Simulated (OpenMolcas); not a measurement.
# Excited-state calculation of CH3PSi (part 1 of 3)

CH3PSi, computed with CASPT2/cc-pVTZ (OpenMolcas 26.06).

Some settings of this run were made unusual or wrong on purpose. The geometry comes from this level: GFN2-xTB.

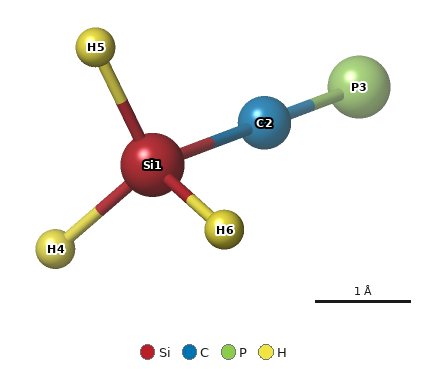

Figure 1. The structure (ball-and-stick view, seen at a tilt; atoms are numbered from 1 in the order of the input). Bond lengths as drawn: C–P 1.56 Å, C–Si 1.85 Å and H–Si 1.47 Å.

### Input
```
* CH3PSi CASPT2
>>> EXPORT MOLCAS_PRINT=2

&GATEWAY
  Coord=coord.xyz
  Basis=cc-pVTZ
  Group=NoSym
  RICD

&SEWARD

&RASSCF
  FileOrb=$CurrDir/step2.RasOrb
  Spin=1
  Nactel=4 0 0
  Inactive=17
  Ras2=5
  CIRoot=4 4 1
  OrbListing=Nothing
  OrbAppear=Compact

&CASPT2
  Multistate=all
  Shift=5
```

### File coord.xyz
```
6

Si    -0.390150     0.455330    -0.249090
C      0.719980    -0.840150     0.459520
P      1.658490    -1.935110     1.057730
H     -1.575110    -0.211890    -0.794360
H      0.346350     1.156750    -1.303760
H     -0.759570     1.375070     0.829960
```

Machine: 1 thread of Intel Xeon (Granite Rapids), 64 GiB of memory available, shared host.

Launch command:
```bash
export MOLCAS_MEM=1860
pymolcas step5.input > step5.log
```

### The program's output
```
--- Start Module: gateway ---

                                              &GATEWAY

                       available to each process: 1.9 GB of memory, 1 thread

++    Symmetry information:
      ---------------------

                    Character Table for C1

                             E
                    a        1  x, y, xy, Rz, z, xz, Ry, yz, Rx, I
--

++    Basis set information:
      ----------------------

      Basis set label: SI.CC-PVTZ.........

      Electronic valence basis set:
      ------------------
      Associated Effective Charge  14.000000 au
      Associated Actual Charge     14.000000 au
      Nuclear Model: Point charge

      Shell  nPrim  nBasis  Cartesian Spherical Contaminant
         s      15       5        X
         p       9       4        X
         d       2       2                 X
         f       1       1                 X

      Basis set label: C.CC-PVTZ.........

      Electronic valence basis set:
      ------------------
      Associated Effective Charge   6.000000 au
      Associated Actual Charge      6.000000 au
      Nuclear Model: Point charge

      Shell  nPrim  nBasis  Cartesian Spherical Contaminant
         s      10       4        X
         p       5       3        X
         d       2       2                 X
         f       1       1                 X

      Basis set label: P.CC-PVTZ.........

      Electronic valence basis set:
      ------------------
      Associated Effective Charge  15.000000 au
      Associated Actual Charge     15.000000 au
      Nuclear Model: Point charge

      Shell  nPrim  nBasis  Cartesian Spherical Contaminant
         s      15       5        X
         p       9       4        X
         d       2       2                 X
         f       1       1                 X

      Basis set label: H.CC-PVTZ.........

      Electronic valence basis set:
      ------------------
      Associated Effective Charge   1.000000 au
      Associated Actual Charge      1.000000 au
      Nuclear Model: Point charge

      Shell  nPrim  nBasis  Cartesian Spherical Contaminant
         s       5       3        X
         p       2       2        X
         d       1       1                 X
--

++    Molecular structure info:
      -------------------------

                    ************************************************
                    **** Cartesian Coordinates / bohr, angstrom ****
                    ************************************************

     Center  Label                x              y              z                     x              y              z
        1      SI1             -0.737277       0.860449      -0.470712             -0.390150       0.455330      -0.249090
        2      C2               1.360565      -1.587653       0.868367              0.719980      -0.840150       0.459520
        3      P3               3.134092      -3.656828       1.998820              1.658490      -1.935110       1.057730
        4      H4              -2.976527      -0.400414      -1.501123             -1.575110      -0.211890      -0.794360
        5      H5               0.654507       2.185941      -2.463749              0.346350       1.156750      -1.303760
        6      H6              -1.435379       2.598506       1.568397             -0.759570       1.375070       0.829960

                    ***************************************
                    *    InterNuclear Distances / bohr    *
                    ***************************************

               1 SI1           2 C2            3 P3            4 H4            5 H5            6 H6
    1 SI1      0.000000
    2 C2       3.491028        0.000000
    3 P3       6.441419        2.950391        0.000000
    4 H4       2.768711        5.082753        7.758446        0.000000
    5 H5       2.768788        5.083456        7.758918        4.560733        0.000000
    6 H6       2.768782        5.082448        7.758513        4.559672        4.560267        0.000000

                    *******************************************
                    *    InterNuclear Distances / angstrom    *
                    *******************************************

               1 SI1           2 C2            3 P3            4 H4            5 H5            6 H6
    1 SI1      0.000000
    2 C2       1.847373        0.000000
    3 P3       3.408652        1.561279        0.000000
    4 H4       1.465139        2.689677        4.105593        0.000000
    5 H5       1.465180        2.690049        4.105843        2.413436        0.000000
    6 H6       1.465176        2.689516        4.105628        2.412874        2.413190        0.000000

                    **************************************
                    *    Valence Bond Angles / degree    *
                    **************************************
                          Atom centers                 Phi
                      4 H4       1 SI1      5 H5       110.90
                      4 H4       1 SI1      6 H6       110.86
                      5 H5       1 SI1      6 H6       110.88
--

            Nuclear Potential Energy            112.33602630 au

--- Stop Module: gateway /rc=_RC_ALL_IS_WELL_ ---

--- Start Module: seward ---

                                              &SEWARD

                       available to each process: 1.9 GB of memory, 1 thread

               SEWARD will generate:
                  Multipole Moment integrals up to order  2
                  Kinetic Energy integrals
                  Nuclear Attraction integrals (point charge)
                  One-Electron Hamiltonian integrals
                  Velocity integrals
                  Orbital angular momentum around (  1.2030  -1.4036   0.7671 )
                  Velocity quadrupole around (  1.2030  -1.4036   0.7671 )
                  RI decomposed two-electron repulsion integrals stored Cholesky style
                   - acCD auxiliary basis
                   - CD Threshold:   1.00E-04

                   Integrals are discarded if absolute value <: 1.00E-14
                   Integral cutoff threshold is set to       <: 1.00E-16

            Nuclear Potential Energy            112.33602630 au

      Basis set specifications :
      Symmetry species         a
      Basis functions          140

--- Stop Module: seward /rc=_RC_ALL_IS_WELL_ ---
--- Module seward spent 1 second ---

--- Start Module: rasscf ---

                                              &RASSCF

                       available to each process: 1.9 GB of memory, 1 thread

      Header of the ONEINT file:
      --------------------------

      OrdInt status: non-squared

      Cartesian coordinates in angstrom:
      -----------------------------------------------------
      No.  Label        X            Y            Z
      -----------------------------------------------------
       1   SI1       -0.39015000   0.45533000  -0.24909000
       2   C2         0.71998000  -0.84015000   0.45952000
       3   P3         1.65849000  -1.93511000   1.05773000
       4   H4        -1.57511000  -0.21189000  -0.79436000
       5   H5         0.34635000   1.15675000  -1.30376000
       6   H6        -0.75957000   1.37507000   0.82996000
      -----------------------------------------------------
      Nuclear repulsion energy =  112.33602630

++    Wave function specifications:
      -----------------------------

      Number of closed shell electrons          34
      Number of electrons in active shells       4
      Max number of holes in RAS1 space          0
      Max nr of electrons in RAS3 space          0
      Number of inactive orbitals               17
      Number of active orbitals                  5
      Number of secondary orbitals             118
      Spin quantum number                      0.0
      State symmetry                             1
--

++    Orbital specifications:
      -----------------------

      Symmetry species                           1
                                                 a
      Frozen orbitals                            0
      Inactive orbitals                         17
      Active orbitals                            5
      RAS1 orbitals                              0
      RAS2 orbitals                              5
      RAS3 orbitals                              0
      Secondary orbitals                       118
      Deleted orbitals                           0
      Number of basis functions                140
--

++    CI expansion specifications:
      ----------------------------

      Number of CSFs                            50
      Number of spin combinations               55
      Number of determinants                   100
      Number of root(s) required                 4
      Root chosen for geometry opt.              4
      CI roots used                              1     2     3     4
      weights                                0.250 0.250 0.250 0.250
      highest root included in the CI            4
      max. size of the explicit Hamiltonian     50
--

++    Optimization specifications:
      ----------------------------

      RASSCF algorithm: LK RI/DF
      Maximum number of macro iterations       200
      Maximum number of SX iterations          100
      Threshold for RASSCF energy            1.000E-08
      Threshold for max MO rotation          1.000E-01
      Threshold for max BLB element          1.000E-04
      Level shift parameter                  5.000E-01
      Make Quasi-Newton update
--

      The MO-coefficients are taken from the file:
      step2.RasOrb
      Title: RASSCF average (pseudo-natural) orbitals

      Total molecular charge    0.00

      ************************************************************************************************************************
      *                                            Wave function control section                                             *
      ************************************************************************************************************************

                                         RASSCF iterations: Energy and convergence statistics
                                         ----------------------------------------------------

          iter iter root      energy       change     param      element    value   shift minimum  type update hh:mm:ss
 Nr of preliminary CI iterations:   1
        1   1    3    0  -669.19364021    0.00E+00   3.85E-05    3 140 1 -4.95E-06   0.28   0.00    SX    NO    0:00:00
        2   1    3    0  -669.19364021   -4.55E-10   2.77E-05   17  19 1  2.26E-06   0.28   0.00    SX    NO    0:00:00
        3   1    3    0  -669.19364021   -1.73E-10   2.03E-05   17  19 1  1.77E-06   0.28   0.00    SX    NO    0:00:00
        4   1    3    0  -669.19364021   -8.09E-11   1.48E-05   17  19 1  1.38E-06   0.28   0.00    SX    NO    0:00:00
      Convergence after  4 iterations
        5   1    3    0  -669.19364021   -4.26E-11   1.48E-05   17  19 1  1.07E-06   0.28   0.00    SX    NO    0:00:00

      ************************************************************************************************************************
                                                      Wave function printout:
                       occupation of active orbitals, and spin coupling of open shells (u,d: Spin up or down)
      ************************************************************************************************************************

      Note: transformation to natural orbitals
      has been made, which may change the order of the CSFs.

      printout of CI-coefficients larger than  0.05 for root  1
      energy=    -669.334187
      conf/sym  11111     Coeff  Weight
             1  22000  -0.94976 0.90204
             2  2ud00   0.06155 0.00379
             6  u20d0   0.07403 0.00548
             8  20200   0.16021 0.02567
            15  udud0   0.13954 0.01947
            22  02020   0.15764 0.02485
            26  uudd0   0.09809 0.00962
            45  00220  -0.05324 0.00283

      printout of CI-coefficients larger than  0.05 for root  2
      energy=    -669.159326
      conf/sym  11111     Coeff  Weight
             3  2u0d0   0.43594 0.19005
             5  u2d00  -0.88576 0.78456
            17  udu0d   0.05274 0.00278
            30  u0d20  -0.06872 0.00472
            37  0u2d0   0.09303 0.00865

      printout of CI-coefficients larger than  0.05 for root  3
      energy=    -669.141685
      conf/sym  11111     Coeff  Weight
             2  2ud00   0.72097 0.51979
             6  u20d0  -0.67936 0.46153
            11  20u0d  -0.06761 0.00457
            29  u02d0  -0.06066 0.00368
            38  0ud20   0.05957 0.00355

      printout of CI-coefficients larger than  0.05 for root  4
      energy=    -669.139363
      conf/sym  11111     Coeff  Weight
             3  2u0d0  -0.89042 0.79285
             5  u2d00  -0.43684 0.19083
            30  u0d20   0.09520 0.00906

      Natural orbitals and occupation numbers for root  1
      sym 1:   1.909457   1.902838   0.095523   0.090492   0.001691

      Natural orbitals and occupation numbers for root  2
      sym 1:   1.178108   1.780055   0.816950   0.212089   0.012798

      Natural orbitals and occupation numbers for root  3
      sym 1:   1.522382   1.451221   0.539158   0.477474   0.009764

      Natural orbitals and occupation numbers for root  4
      sym 1:   1.793120   1.181679   0.204586   0.815732   0.004882
```

The OpenMolcas run behind this (6 atoms in its input) took 19 s of wall time on one thread of Intel Xeon 6975P-C (Granite Rapids). The machine was shared with other jobs, which can slow a run.
